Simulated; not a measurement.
# Layer-resolved density of states of 1T-SnS₂ monolayer

The density of states of 1T-SnS₂ monolayer, projected onto the atoms of each layer (PBE-D3(BJ), 18 × 18 k-points in the plane). Symbols along the top name the layers, the dashed line is the valence edge. The brightest or darkest 1 % of values share one colour.

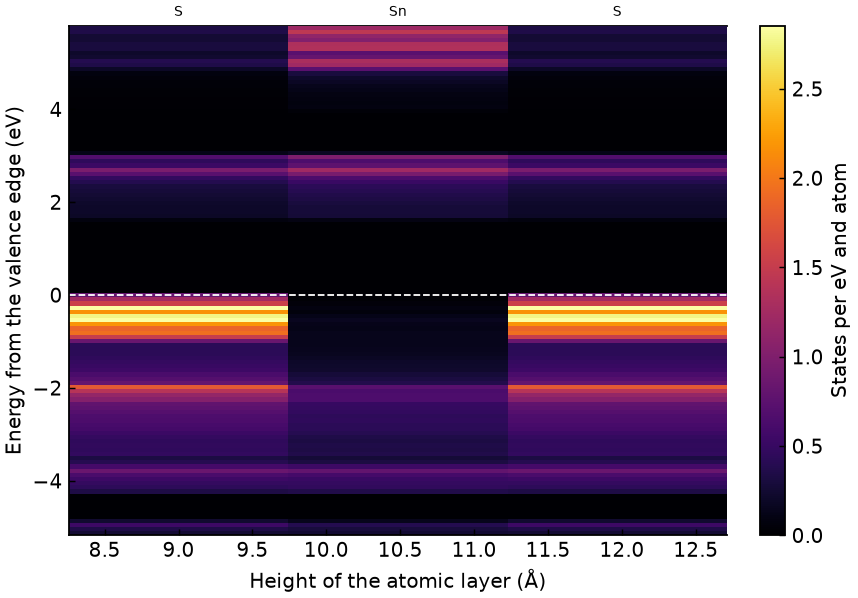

On this mesh of k-points the gap is 1.57 eV, and no layer has states in it. In the top 1 eV of the valence band the S layers at 9.0 and 12.0 Å have the most states per atom (2.00 per eV), in the lowest 1 eV of the conduction band the Sn layer at 10.5 Å (0.33). Spin–orbit coupling is left out.

Values given without a source come from calculations.

The run (SCF, bands and DOS, PBE-D3(BJ), SnS2, 3 atoms, k-mesh 18×18×1, cutoff 420 eV) took 13 s on 2 threads of Arm Neoverse V2, shared host.
